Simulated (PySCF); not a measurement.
C₃H₂BrF, SMILES `FC1=CC1Br`.

PySCF calculation, PBE0/def2-SVPD, gas phase; geometry: GFN2-xTB. No frequency check shows the geometry to be a minimum. GFN2-xTB bond lengths at metals and heavier atoms can be off by up to 0.1 Å and shapes distorted, which carries into these values.

Geometry (Å), atoms numbered from 1:

```
F1       2.5057   -0.9761    0.0674
C2       1.6883    0.0394   -0.0194
C3       1.3642    1.2587    0.2989
C4       0.4317    0.5125   -0.6179
Br5     -1.2942   -0.1425    0.0643
H6       1.5234    2.1582    0.8391
H7       0.3196    0.7506   -1.6670
```

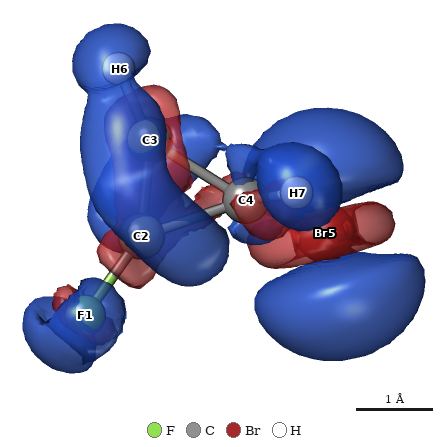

Fukui function f⁻ = ρ(N) − ρ(N−1) at fixed geometry, surfaces at ±0.02 e/Å³ (blue positive, red negative).

Q: Which atoms respond most to the removal of an electron?

A: f⁻ (Hirshfeld-condensed) is largest on Br5 (0.52); the vertical ionisation energy is 10.11 eV (the stability of the cation's solution wasn't checked). Condensed values hint at sites of electrophilic attack but needn't mark the atom that reacts. Orbital relaxation makes it negative in places (0.14 e in all).

```csv
atom,f⁻,charge
F1,+0.09,−0.05
C2,+0.10,+0.10
C3,+0.12,−0.04
C4,+0.05,−0.03
Br5,+0.52,−0.13
H6,+0.06,+0.09
H7,+0.06,+0.05
```

Cost of the run: 110 s on 1 thread of Arm Neoverse V1, on a shared host, peak memory 0.66 GiB.
